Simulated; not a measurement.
```xyz
4

O    -0.9790   -0.7269    0.1630
In    0.2568    0.8343   -0.0553
Br    2.6726    0.3019   -0.4337
H    -1.8949   -0.4696    0.3057
```

Geometry: PBE0-D4/def2-TZVP; core potentials replace the inner electrons of In.

Computed with UKS PBE0-D4/def2-TZVPP.

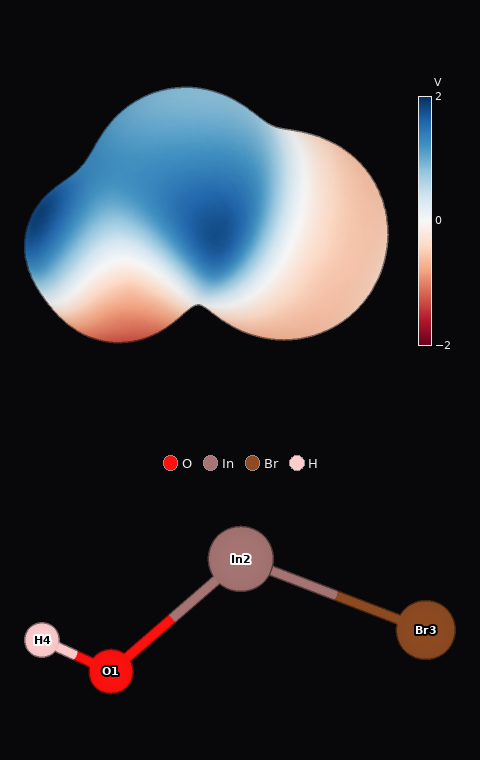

BrHInO (SMILES [OH][In][Br]) (doublet). The molecular electrostatic potential painted on the density surface at 0.001 e/bohr³, seen at a tilt; the colour scale runs from red (negative) to blue (positive). The bare structure is drawn below in the same view.

### Describe the electrostatic potential map.

The most negative region (about −1.4 V) lies over O1, the most positive (about +1.8 V) over In2 and H4. O1 is a likely acceptor of a hydrogen bond.

The PBE0-D4/def2-TZVPP single point behind this (4 atoms in its input) took 6 s of wall time on 2 threads (processor not recorded). The program was a development build.
